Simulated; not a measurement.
**I on Ni(111): change of the work function**

How does one ordered layer of I (fcc site) change the work function of Ni(111), and what dipole does each adsorbate carry?

Calculated with an electronic-structure code; plane-wave DFT, PBE, built-in PAW, in the first sound run; inputs show where later runs differ.

## Step 1: The starting structure

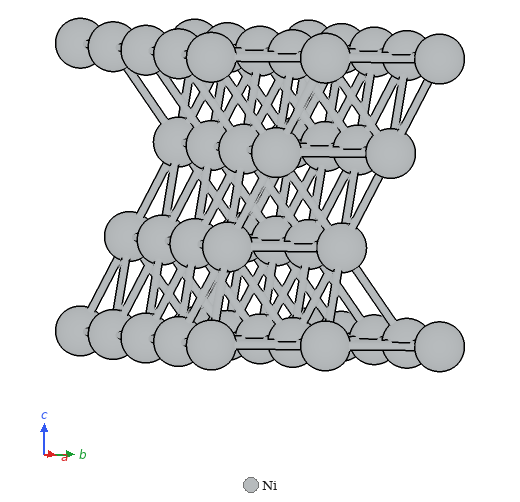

The starting structure, seen from the side, with the c axis up (nickel light grey). 4×2×1 cells are drawn. Some periodic images of atoms are drawn too.

The cell holds 4 atoms: 4 Ni. Cell: a = 2.489 Å, b = 2.489 Å, c = 24.097 Å, α = 90.0°, β = 90.0°, γ = 60.0°. Vacuum lies along c.

## Step 2: The clean slab

The bare slab comes first, as the zero from which every change is counted. The two lowest layers are held at bulk places and the upper ones relax. The dipole correction removes the false field that a one-sided slab makes across the periodic vacuum, so each face gets a flat vacuum level of its own.

Contents of input.yaml:

```yaml
crystal:
  lattice:
    - [2.4890158698, 0.0, 0.0]
    - [1.2445079349, 2.1555509736, 0.0]
    - [0.0, 0.0, 24.0968188426]
  atoms:
    - { symbol: Ni, position: [0.0, 0.0, 0.3734932839], spin: 0.7 }
    - { symbol: Ni, position: [0.3333333333, 0.3333333333, 0.4578310946], spin: 0.7 }
    - { symbol: Ni, position: [0.6666666667, 0.6666666667, 0.5421689054], spin: 0.7 }
    - { symbol: Ni, position: [0.0, 0.0, 0.6265067161], spin: 0.7 }
magnetization:
  spin_polarized: true
kpoints:
  mp_grid: { grid: [14, 14, 1] }
hamiltonian:
  xc: pbe
scf:
  occupations: { method: fermi_dirac, width: 0.1 }
  convergence: { dr2_threshold: 1.0e-08 }
efield:
  axis: 3
  dipole_correction: true
  ramp_position: 0.97
  ramp_width: 0.06
relax:
  f_tol: 0.02
  max_steps: 60
  constraints: [{ sites: [0, 1] }]
output:
  write_potential: true
  write_density: true
  volumetric_format: npy
```

Command:

```
dft run input.yaml --threads 8 --pin off --max-ram 12288MiB --backend cpu --events-out ev --progress --plain --runs-dir out
```

Numbers of over 12 decimals in the logs are rounded to 6 here.

The program printed:

```text
Engine: dft, x86_64-unknown-linux-gnu
Pseudopotentials: kind: paw
Pseudopotential: Ni, paw, valence charge 18, recommended cutoff 420 eV (normal), Ni.paw
Functional definition: PBE
  parameter kappa = 0.804
  parameter beta = 0.066725
  exchange = pbe_x(kappa = kappa, mu = beta*pi^2/3)
  correlation = pbe_c(beta = beta)
Crystal: 4 atoms, lattice volume = 129.284 Å³
Basis set: ecut = 420 eV, 2439 PW (Γ), exchange–correlation on 36×36×324 points (8 copies of the dense FFT grid, shifted against one another)
Bands: 45, of which v1, the nominal top of the filled ones, is band 36 counted from 1 (35 counted from 0)
Symmetry: 6 space group operations
k-points: 24 of 196 (time reversal used)
Non-local potential: Ni, projectors of the file, l = 0: 3, l = 1: 2, l = 2: 3, l = 3: 1
PAW form: soft (Blöchl's): semilocal exchange-correlation on the pseudo side does not see the compensation charge
PAW one-centre angular grid: Ni, 590 points (default); XC on 64 Gauss nodes
Initial density: superposition of atomic densities (neutral atoms: chi_scale 0, normalization atom)
Starting moments: Σ|m| = 2.8 μB on 4 of 4 sites
Initial wavefunctions: pseudopotential atomic-orbital guess
Functional: x = pbe(κ = 0.804, μ = 0.219515), c = pbe(β = 0.066725)
SCF iter   1: F=—  HF=-23353.951467 eV  |F-HF|=—  |Δ(HF+E_count)|=         —  Δρ=2.85e-2 (↑1.10e-2 ↓2.85e-2)  dr2=2.68e0  dr2_m=2.61e-1  M=2.977 μB ∫|m|=3.128 μB  β_m=1.00  ethr=3.10e-3  p=0.000 e·Å  D=5.13e-13 V/Å  ΔV_dip=-0.00 eV  dr2_dipole=2.68e-7  V_vac-E_F(+/−)=7.25/7.25 eV  ⟨swp⟩=11.4  Hψ=11064  notcnv=0  defer=16
Mixer restart at iter 1: flushing history
efield: sawtooth ramp at fractional position 0.9700 (set: `efield.ramp_position`, or a place that a band, a saddle search or an elastic batch's reference lends), width 0.0600; the density the first Hamiltonian is built on has a dipole p = 0.000 e·Å; the dipole correction subtracts the counter field D = 5.13e-13 V/Å, which shifts the + side's vacuum level by -0.00 eV against the − side's; the planar-averaged density in the ramp window peaks in size at 7.6e-6 e/Å³
preconditioner: auto → LDOS  [metal: Δε(μ)=0.028 eV  Ē_g=7.188 eV  σ=0.100 eV  W_gap=0.07  n_scr=18 (ndim 8)  ℏωp=20.7 eV  f_vac=0.604  D(μ)=7.98/eV (n_scr^D=102)]
spin=Collinear: LDOS preconditioning applied to the charge; magnetization (m = ρ↑ − ρ↓) channel mixes plain (no charge-response kernel on spin).
SCF iter   2: F=—  HF=-23354.536902 eV  |F-HF|=—  |Δ(HF+E_count)|=   5.85e-1  Δρ=1.19e-2 (↑1.19e-2 ↓9.64e-3)  dr2=4.67e-1  dr2_m=4.72e-3  M=2.910 μB ∫|m|=3.210 μB  β_m=0.32  ethr=3.10e-3  p=0.000 e·Å  D=1.07e-5 V/Å  ΔV_dip=-0.00 eV  dr2_dipole=4.91e-8  V_vac-E_F(+/−)=6.42/6.42 eV  ⟨swp⟩=2.6  Hψ=3776  notcnv=0  defer=43
density mixer auto → msr1: a metal under ldos (density of states about μ 3.83 of a free-electron gas's, 18 screened modes)
SCF iter   3: F=—  HF=-23355.892028 eV  |F-HF|=—  |Δ(HF+E_count)|=    1.36e0  Δρ=6.15e-3 (↑6.15e-3 ↓5.14e-3)  dr2=1.19e-1  dr2_m=4.38e-3  M=2.898 μB ∫|m|=3.229 μB  β_m=0.52  ethr=6.49e-4  p=-0.000 e·Å  D=-4.36e-7 V/Å  ΔV_dip=0.00 eV  dr2_dipole=6.78e-9  V_vac-E_F(+/−)=5.98/5.98 eV  ⟨swp⟩=3.0  Hψ=3603  notcnv=0  defer=44
SCF iter   4: F=—  HF=-23357.382694 eV  |F-HF|=—  |Δ(HF+E_count)|=         —  Δρ=6.67e-3 (↑4.31e-3 ↓6.67e-3)  dr2=1.00e-1  dr2_m=2.96e-3  M=2.797 μB ∫|m|=3.188 μB  β_m=0.52  ethr=1.66e-4  p=-0.000 e·Å  D=-2.94e-6 V/Å  ΔV_dip=0.00 eV  dr2_dipole=2.63e-10  V_vac-E_F(+/−)=5.42/5.42 eV  ⟨swp⟩=3.6  Hψ=4862  notcnv=0  defer=46
SCF iter   5: F=—  HF=-23357.643224 eV  |F-HF|=—  |Δ(HF+E_count)|=   2.61e-1  Δρ=4.67e-3 (↑1.51e-3 ↓4.67e-3)  dr2=3.11e-2  dr2_m=4.46e-3  M=2.719 μB ∫|m|=3.115 μB  β_m=0.76  ethr=1.39e-4  p=-0.000 e·Å  D=-3.66e-6 V/Å  ΔV_dip=0.00 eV  dr2_dipole=4.72e-10  V_vac-E_F(+/−)=5.24/5.24 eV  ⟨swp⟩=2.3  Hψ=3469  notcnv=0  defer=48
SCF iter   6: F=—  HF=-23357.697632 eV  |F-HF|=—  |Δ(HF+E_count)|=   5.44e-2  Δρ=2.76e-3 (↑1.29e-3 ↓2.76e-3)  dr2=1.18e-2  dr2_m=1.15e-3  M=2.657 μB ∫|m|=3.052 μB  β_m=0.84  ethr=4.33e-5  p=0.000 e·Å  D=2.86e-6 V/Å  ΔV_dip=-0.00 eV  dr2_dipole=8.27e-9  V_vac-E_F(+/−)=5.15/5.15 eV  ⟨swp⟩=2.2  Hψ=3541  notcnv=0  defer=49
SCF iter   7: F=—  HF=-23357.697929 eV  |F-HF|=—  |Δ(HF+E_count)|=   2.98e-4  Δρ=2.23e-3 (↑1.43e-3 ↓2.23e-3)  dr2=9.75e-3  dr2_m=3.94e-4  M=2.651 μB ∫|m|=3.047 μB  β_m=0.69  ethr=1.64e-5  p=-0.000 e·Å  D=-8.53e-6 V/Å  ΔV_dip=0.00 eV  dr2_dipole=2.21e-8  V_vac-E_F(+/−)=5.06/5.06 eV  ⟨swp⟩=2.5  Hψ=4469  notcnv=0  defer=56
SCF iter   8: F=—  HF=-23357.696839 eV  |F-HF|=—  |Δ(HF+E_count)|=   1.09e-3  Δρ=4.63e-4 (↑1.58e-4 ↓4.63e-4)  dr2=2.68e-4  dr2_m=3.35e-5  M=2.651 μB ∫|m|=3.048 μB  β_m=0.70  ethr=1.35e-5  p=0.000 e·Å  D=2.06e-6 V/Å  ΔV_dip=-0.00 eV  dr2_dipole=2.31e-10  V_vac-E_F(+/−)=5.09/5.09 eV  ⟨swp⟩=2.0  Hψ=3208  notcnv=0  defer=54
SCF iter   9: F=—  HF=-23357.696835 eV  |F-HF|=—  |Δ(HF+E_count)|=   3.99e-6  Δρ=8.51e-5 (↑8.51e-5 ↓7.74e-5)  dr2=2.16e-5  dr2_m=6.01e-6  M=2.652 μB ∫|m|=3.050 μB  β_m=0.64  ethr=3.72e-7  p=-0.000 e·Å  D=-4.04e-6 V/Å  ΔV_dip=0.00 eV  dr2_dipole=1.20e-9  V_vac-E_F(+/−)=5.09/5.09 eV  ⟨swp⟩=3.4  Hψ=4844  notcnv=0  defer=54
SCF iter  10: F=—  HF=-23357.696830 eV  |F-HF|=—  |Δ(HF+E_count)|=   4.86e-6  Δρ=4.34e-5 (↑4.34e-5 ↓3.18e-5)  dr2=3.72e-6  dr2_m=5.67e-7  M=2.651 μB ∫|m|=3.050 μB  β_m=0.79  ethr=3.00e-8  p=0.000 e·Å  D=2.80e-6 V/Å  ΔV_dip=-0.00 eV  dr2_dipole=4.52e-8  V_vac-E_F(+/−)=5.08/5.08 eV  ⟨swp⟩=2.0  Hψ=3090  notcnv=0  defer=54
SCF iter  11: F=—  HF=-23357.696831 eV  |F-HF|=—  |Δ(HF+E_count)|=   1.16e-6  Δρ=2.40e-5 (↑2.01e-5 ↓2.40e-5)  dr2=1.15e-6  dr2_m=1.66e-7  M=2.651 μB ∫|m|=3.051 μB  β_m=0.79  ethr=5.17e-9  p=-0.000 e·Å  D=-5.79e-6 V/Å  ΔV_dip=0.00 eV  dr2_dipole=2.98e-8  V_vac-E_F(+/−)=5.08/5.08 eV  ⟨swp⟩=2.2  Hψ=3046  notcnv=0  defer=54
SCF iter  12: F=—  HF=-23357.696832 eV  |F-HF|=—  |Δ(HF+E_count)|=   4.71e-7  Δρ=1.60e-5 (↑1.18e-5 ↓1.60e-5)  dr2=6.17e-7  dr2_m=6.53e-8  M=2.651 μB ∫|m|=3.051 μB  β_m=0.64  ethr=1.60e-9  p=0.000 e·Å  D=9.63e-6 V/Å  ΔV_dip=-0.00 eV  dr2_dipole=4.76e-8  V_vac-E_F(+/−)=5.08/5.08 eV  ⟨swp⟩=2.0  Hψ=3474  notcnv=0  defer=54
SCF iter  13: F=—  HF=-23357.696832 eV  |F-HF|=—  |Δ(HF+E_count)|=   1.17e-7  Δρ=6.81e-6 (↑4.57e-6 ↓6.81e-6)  dr2=7.63e-8  dr2_m=1.62e-8  M=2.651 μB ∫|m|=3.051 μB  β_m=0.64  ethr=8.57e-10  p=-0.000 e·Å  D=-3.20e-6 V/Å  ΔV_dip=0.00 eV  dr2_dipole=3.44e-10  V_vac-E_F(+/−)=5.08/5.08 eV  ⟨swp⟩=2.4  Hψ=3692  notcnv=0  defer=54
[...]
density mixer auto → msr1: a metal under ldos (density of states about μ 3.53 of a free-electron gas's, 18 screened modes)
SCF iter   3: F=—  HF=-23357.698720 eV  |F-HF|=—  |Δ(HF+E_count)|=   3.32e-6  Δρ=3.52e-4 (↑3.52e-4 ↓2.21e-4)  dr2=1.73e-4  dr2_m=3.61e-5  M=2.651 μB ∫|m|=3.049 μB  β_m=0.43  ethr=1.06e-6  p=0.001 e·Å  D=1.02e-3 V/Å  ΔV_dip=-0.02 eV  dr2_dipole=3.27e-5  V_vac-E_F(+/−)=5.05/5.08 eV  ⟨swp⟩=1.8  Hψ=2757  notcnv=0  defer=59
SCF iter   4: F=—  HF=-23357.698767 eV  |F-HF|=—  |Δ(HF+E_count)|=   4.69e-5  Δρ=1.69e-4 (↑1.69e-4 ↓1.46e-4)  dr2=3.30e-5  dr2_m=1.78e-5  M=2.650 μB ∫|m|=3.048 μB  β_m=0.46  ethr=2.41e-7  p=0.001 e·Å  D=7.86e-4 V/Å  ΔV_dip=-0.02 eV  dr2_dipole=1.97e-7  V_vac-E_F(+/−)=5.06/5.08 eV  ⟨swp⟩=1.5  Hψ=2414  notcnv=0  defer=59
SCF iter   5: F=—  HF=-23357.698781 eV  |F-HF|=—  |Δ(HF+E_count)|=   1.43e-5  Δρ=7.07e-5 (↑5.42e-5 ↓7.07e-5)  dr2=4.46e-6  dr2_m=4.09e-6  M=2.649 μB ∫|m|=3.047 μB  β_m=0.65  ethr=4.58e-8  p=0.000 e·Å  D=5.53e-4 V/Å  ΔV_dip=-0.01 eV  dr2_dipole=9.35e-7  V_vac-E_F(+/−)=5.07/5.08 eV  ⟨swp⟩=2.1  Hψ=3770  notcnv=0  defer=59
SCF iter   6: F=—  HF=-23357.698788 eV  |F-HF|=—  |Δ(HF+E_count)|=   6.35e-6  Δρ=4.67e-5 (↑4.47e-5 ↓4.67e-5)  dr2=6.51e-6  dr2_m=6.28e-7  M=2.648 μB ∫|m|=3.046 μB  β_m=0.58  ethr=6.20e-9  p=0.000 e·Å  D=4.05e-4 V/Å  ΔV_dip=-0.01 eV  dr2_dipole=1.05e-7  V_vac-E_F(+/−)=5.07/5.08 eV  ⟨swp⟩=3.0  Hψ=4468  notcnv=0  defer=59
SCF iter   7: F=—  HF=-23357.698787 eV  |F-HF|=—  |Δ(HF+E_count)|=   2.18e-7  Δρ=2.57e-5 (↑2.57e-5 ↓1.30e-5)  dr2=2.83e-6  dr2_m=2.07e-7  M=2.648 μB ∫|m|=3.046 μB  β_m=0.52  ethr=6.20e-9  p=0.000 e·Å  D=3.38e-4 V/Å  ΔV_dip=-0.01 eV  dr2_dipole=1.00e-6  V_vac-E_F(+/−)=5.07/5.08 eV  ⟨swp⟩=2.1  Hψ=3798  notcnv=0  defer=59
SCF iter   8: F=—  HF=-23357.698787 eV  |F-HF|=—  |Δ(HF+E_count)|=   2.08e-7  Δρ=1.11e-5 (↑8.71e-6 ↓1.11e-5)  dr2=8.47e-8  dr2_m=1.05e-7  M=2.648 μB ∫|m|=3.046 μB  β_m=0.76  ethr=3.93e-9  p=0.000 e·Å  D=3.54e-4 V/Å  ΔV_dip=-0.01 eV  dr2_dipole=2.01e-8  V_vac-E_F(+/−)=5.07/5.08 eV  ⟨swp⟩=2.5  Hψ=3032  notcnv=0  defer=59
SCF iter   9: F=—  HF=-23357.698787 eV  |F-HF|=—  |Δ(HF+E_count)|=   2.14e-7  Δρ=7.70e-6 (↑4.50e-6 ↓7.70e-6)  dr2=2.79e-7  dr2_m=1.08e-8  M=2.648 μB ∫|m|=3.046 μB  β_m=0.76  ethr=1.18e-10  p=0.000 e·Å  D=3.53e-4 V/Å  ΔV_dip=-0.01 eV  dr2_dipole=2.64e-8  V_vac-E_F(+/−)=5.07/5.08 eV  ⟨swp⟩=3.4  Hψ=4786  notcnv=0  defer=59
SCF iter  10: F=—  HF=-23357.698787 eV  |F-HF|=—  |Δ(HF+E_count)|=   2.88e-8  Δρ=3.26e-6 (↑1.81e-6 ↓3.26e-6)  dr2=2.13e-8  dr2_m=2.54e-9  M=2.648 μB ∫|m|=3.045 μB  β_m=0.67  ethr=1.18e-10  p=0.000 e·Å  D=3.52e-4 V/Å  ΔV_dip=-0.01 eV  dr2_dipole=8.59e-10  V_vac-E_F(+/−)=5.07/5.08 eV  ⟨swp⟩=2.2  Hψ=3541  notcnv=0  defer=59
SCF iter  11: F=—  HF=-23357.698787 eV  |F-HF|=—  |Δ(HF+E_count)|=   2.92e-9  Δρ=1.20e-6 (↑1.20e-6 ↓1.14e-6)  dr2=3.23e-9  dr2_m=5.02e-10  M=2.648 μB ∫|m|=3.045 μB  β_m=0.62  ethr=2.97e-11  p=0.000 e·Å  D=3.51e-4 V/Å  ΔV_dip=-0.01 eV  dr2_dipole=2.03e-10  V_vac-E_F(+/−)=5.07/5.08 eV  ⟨swp⟩=2.1  Hψ=3250  notcnv=0  defer=59
SCF iter  12: F=—  HF=-23357.698787 eV  |F-HF|=—  |Δ(HF+E_count)|=  6.18e-10  Δρ=6.72e-7 (↑6.72e-7 ↓3.34e-7)  dr2=9.98e-10  dr2_m=2.47e-10  M=2.648 μB ∫|m|=3.045 μB  β_m=0.72  ethr=4.48e-12  p=0.000 e·Å  D=3.52e-4 V/Å  ΔV_dip=-0.01 eV  dr2_dipole=8.69e-11  V_vac-E_F(+/−)=5.07/5.08 eV  ⟨swp⟩=2.0  Hψ=3090  notcnv=0  defer=59
SCF iter  13: F=—  HF=-23357.698787 eV  |F-HF|=—  |Δ(HF+E_count)|=  8.66e-10  Δρ=1.79e-6 (↑4.05e-7 ↓1.79e-6)  dr2=1.31e-8  dr2_m=1.04e-9  M=2.648 μB ∫|m|=3.045 μB  β_m=0.67  ethr=1.39e-12  p=0.000 e·Å  D=3.53e-4 V/Å  ΔV_dip=-0.01 eV  dr2_dipole=3.00e-9  V_vac-E_F(+/−)=5.07/5.08 eV  ⟨swp⟩=2.1  Hψ=3228  notcnv=0  defer=59
SCF iter  14: F=-23357.698787 eV  HF=-23357.698787 eV  |F-HF|=4.95e-9  |Δ(HF+E_count)|=  8.00e-11  Δρ=8.03e-7 (↑2.70e-7 ↓8.03e-7)  dr2=4.30e-9  dr2_m=9.82e-11  M=2.648 μB ∫|m|=3.045 μB  ethr=1.39e-12  p=0.000 e·Å  D=3.54e-4 V/Å  ΔV_dip=-0.01 eV  dr2_dipole=1.39e-9  V_vac-E_F(+/−)=5.07/5.08 eV  ⟨swp⟩=6.1  Hψ=12978  notcnv=0
SCF 3 converged in 14 iterations: F = -23357.698787 eV  dr2 = 4.30e-9
relax step   3: F+E_penalty+E_count = -23357.69878746 eV  Δ(F+E_penalty+E_count) = -6.585e-4 eV  max|allowed force component| = 2.328e-3 eV/Å  Δτ_max = 0.0186 Å  (14 SCF iters, accepted)
NSCF: frozen V_eff on 24 k-points
the band table was solved once a step of the walk had ended and its energy, with any forces and stress, was formed, with the checks that follow a solve (11836 applications of the Hamiltonian). They found nothing against the state; the energy, forces and stress were not computed again (output.eigenvalues in the input reference)
WARN: The output density's exchange-correlation potential varies sharply where the density is thin. Do not read a vacuum level from v_tot or v_xc, or from such a field of the output density. On a cell that repeats whose density bears no net charge and no dipole along the vacuum's axis use v_es (v_loc + v_h of the components); under efield.dipole_correction with no amplitude use v_es + v_field, which holds any externa [...]
SCF converged after 14 iterations
Magnetization: 2.6476 μB (37.3238 up, 34.6762 down)
Absolute magnetization: 3.0485 μB (∫|ρ↑−ρ↓|, with the PAW one-centre terms)
Spin contamination: 0.0394 ħ² per cell (⟨S²⟩ above its minimum at these occupations)
Per-site moments (μB) at R_I (Å): [(0.700344, 1.026719), (0.705554, 1.024514), (0.706676, 1.018005), (0.701898, 1.018005)]
Free energy (F): -23357.698787 eV
Harris-Foulkes:  -23357.698787 eV  (|F-HF|=4.95e-9)
Internal energy: -23357.465081 eV  (E = F + TS)
E sigma→0 (E₀):  -23357.581934 eV
Entropy (-TS):   -0.233707 eV (-58.427 meV/atom)
Fermi energy:    2.806513 eV
Dipole field:    D = 0.000416 V/Å  (p = 0.000297 e·Å, saw-weighted, corrected)
Work function:   Φ+ = 5.0738 eV   Φ− = 5.0837 eV
Levels:          The Fermi level and band energies are counted from a zero that moves with the ramp; work functions are not
--- Per-component energies (eV) ---
  E_band       = -2233.166159
  E_kinetic    = 1126.080835
  E_local      = -172522.493665  (includes V_loc(G=0)·N_el)
  E_nonlocal   = 2547.378423
  E_hartree    = 84578.637429
  E_xc         = -336.323427
  E_vxc        = -433.414993  (∫ρ·V_xc dr)
  E_paw        = -6522.791317  (= ΣΔE_a)
  E_vpaw       = -2107.992039  (= ΣTr[D̂ρ^β])
  E_aug_tail   = 0.002093  (compensation charges beyond the density's cutoff)
  E_efield     = 0.000000  (sawtooth field / dipole correction)
  E_vefield    = 0.000292  (∫n·V_field dr)
  E_ewald      = 67772.044548
  E_smearing   = -0.233707  (= −TS)
  E_closure    = 0.000000  (closes the sum)
  Σ components = -23357.698787   (vs F -23357.698787, Δ=0.00e0)
--- Forces (eV/Å), atoms counted from 1 ---
  atom   1  Ni     0.00000000    -0.00000000     0.13755070
  atom   2  Ni    -0.00000000     0.00000000    -0.13840384
  atom   3  Ni     0.00000000     0.00000000    -0.00149552
  atom   4  Ni    -0.00000000     0.00000000     0.00232791
  max |Σ_I F_I| component: 2.08e-5 eV/Å
--- Band table (eV; the first three rows and the last of 48) ---
  k-point 0 ↑: bands = [... 32 lower, 1.5022, 1.6487, 1.6487, 2.0184, 2.0184, 2.1286, 2.1794, 2.1794, ... 5 higher]
  k-point 1 ↑: bands = [... 32 lower, 1.4557, 1.5677, 1.6626, 1.7385, 1.8502, 2.0166, 2.1824, 2.6865, ... 5 higher]
  k-point 2 ↑: bands = [... 32 lower, 1.2710, 1.3926, 1.5085, 1.6714, 2.0117, 2.0714, 2.1896, 3.3971, ... 5 higher]
  k-point 23 ↓: bands = [... 32 lower, 2.7302, 2.8465, 2.9036, 2.9447, 7.1748, 7.5194, 8.0700, 8.6853, ... 5 higher]
--- Relaxed structure (3 steps of the walk, 3 accepted, 0 SCFs on fresh bases) ---
  F+E_penalty+E_count = -23357.69878746 eV   max|allowed force component| = 2.328e-3 eV/Å
  atoms:
    - { symbol: Ni, position: [0.0, 0.0, 0.373493] }
    - { symbol: Ni, position: [0.333333, 0.333333, 0.4578310946] }
    - { symbol: Ni, position: [0.666667, 0.666667, 0.541897] }
    - { symbol: Ni, position: [0, 0, 0.625159] }
```

Wall time 24 s (8 threads of Intel Xeon Platinum 8259CL at 2.50GHz (Skylake/Cascade Lake), shared host); peak memory 0.73 GiB; 2.8 min of CPU time.

Step by step:

```csv
step,energy less that of the first step (eV),largest force component (eV/Å)
1,0.0000,0.1401
2,-0.0013,0.0830
3,-0.0020,0.0023
```

Forces are held to the 6 operations that the run works with; a distortion that breaks them can't arise in this run.

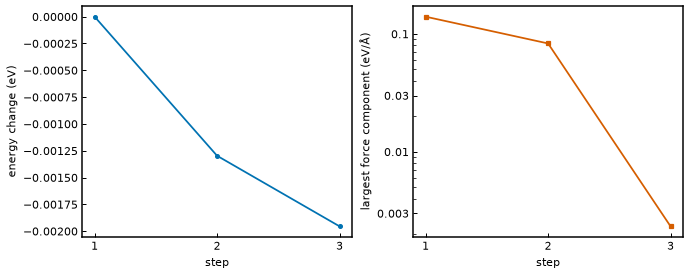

Energy and largest force along the relaxation.

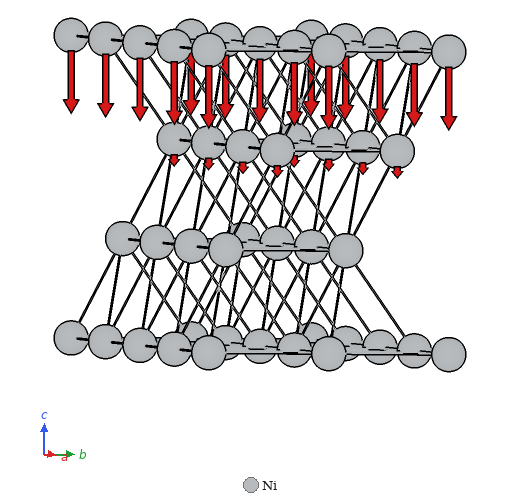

Displacements in the relaxation, exaggerated; the longest in the cell stands for 0.03 Å. 4×2×1 cells are drawn. Some periodic images of atoms are drawn too.

The atoms that moved most (Å):

```csv
atom,dx,dy,dz,length
Ni4,0.000,0.000,-0.032,0.032
Ni3,0.000,0.000,-0.007,0.007
```

Final coordinates:

```xyz
4
Lattice="2.4890 0.0000 0.0000 1.2445 2.1556 0.0000 0.0000 0.0000 24.0968" Properties=species:S:1:pos:R:3
Ni    0.0000    0.0000    9.0000
Ni    1.2445    0.7185   11.0323
Ni    2.4890    1.4370   13.0580
Ni    0.0000    0.0000   15.0643
```

Numbers from this step:

- energy at zero smearing: -23357.5819 eV
- total moment: 2.648 μB
- site moments: 0.7003, 0.7056, 0.7067, 0.7019 μB
- work function, upper face: 5.074 eV
- dipole along the normal: 2.97e-4 e·Å

Running mean over 2.032 Å of the planar mean; the ramp of the sawtooth is left out. The electron's electrostatic potential energy less the Fermi level by z:

```csv
z (Å),electron's electrostatic potential energy less the Fermi level (eV)
3,5.08
4,5.08
5,5.08
6,5.03
7,4.40
8,-3.19
9,-10.0
10,-10.3
11,-10.4
12,-10.5
13,-10.4
14,-10.6
15,-10.2
16,-3.99
17,4.26
18,5.02
19,5.07
20,5.07
21,5.07
```

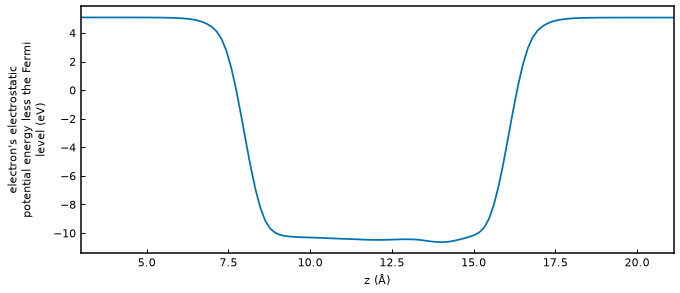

Electron's electrostatic potential energy less the Fermi level, plotted against z.

(Continued in part 2 of 4.)

[Logs are printed without paths, hosts, clocks, repeated set-up lines and the standing remarks that a program may print on its own settings, such as how far it seeks lower states.]

[Hosts, paths, dates, database ids (printed as entryN), source tags and the programs' standing remarks are cut or masked in the printed files.]

[Maps of the electrostatic potential energy from the program leave out the sawtooth potential of an applied field or a dipole correction, so their vacuum need not be flat; planar profiles and work functions include it.]
